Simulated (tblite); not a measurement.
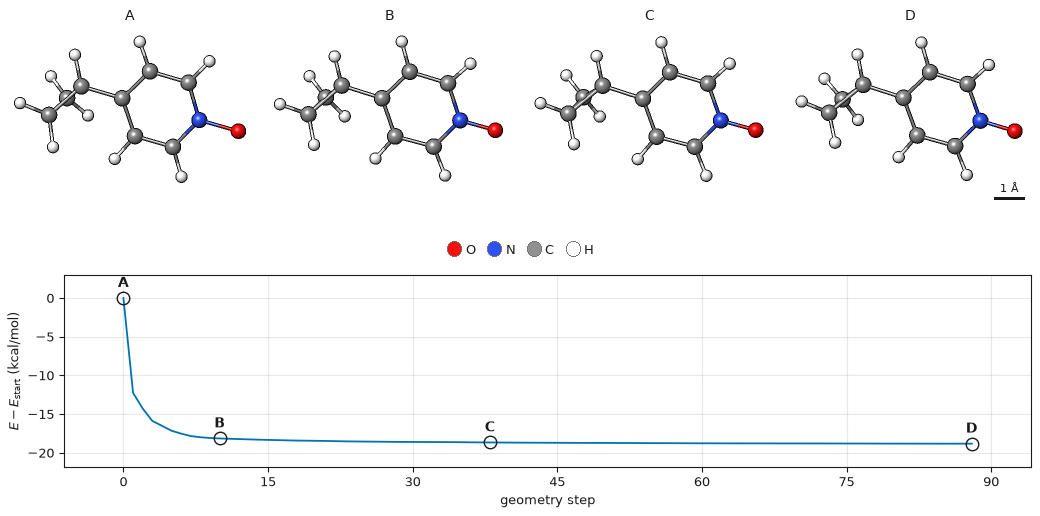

Frames of a relaxation of C8H9NO, marked on the history of the run. The picture is a ball-and-stick view, seen at a tilt.

Theory: tblite, GFN2-xTB geometry optimisation, gas phase. 

Q: Describe the path.

A: Over 88 geometry steps the energy falls by 18.8 kcal/mol. An H atom moves most after the best rigid fit: 0.38 Å. By element the largest moves are H 0.38 Å, C 0.20 Å, O 0.18 Å, N 0.10 Å. Some distances before and after: N–O 1.404 → 1.256 Å, C–H 1.124 → 1.079 Å, C–C 1.478 → 1.509 Å, C–C 1.516 → 1.491 Å. Among the angles between lasting bonds that change: C–C–C 112.6° → 120.8°, N–C–H 121.8° → 115.2°, C–C–H 123.2° → 117.8°. The run took 1.1 s on 1 thread of Arm Neoverse N1 (shared host). From step 0 to 10: an H atom moves most (0.14 Å), energy −18.1 kcal/mol. From step 10 to 38: an H atom moves most (0.19 Å), energy −0.52 kcal/mol. From step 38 to 88: an H atom moves most (0.17 Å), energy −0.16 kcal/mol.
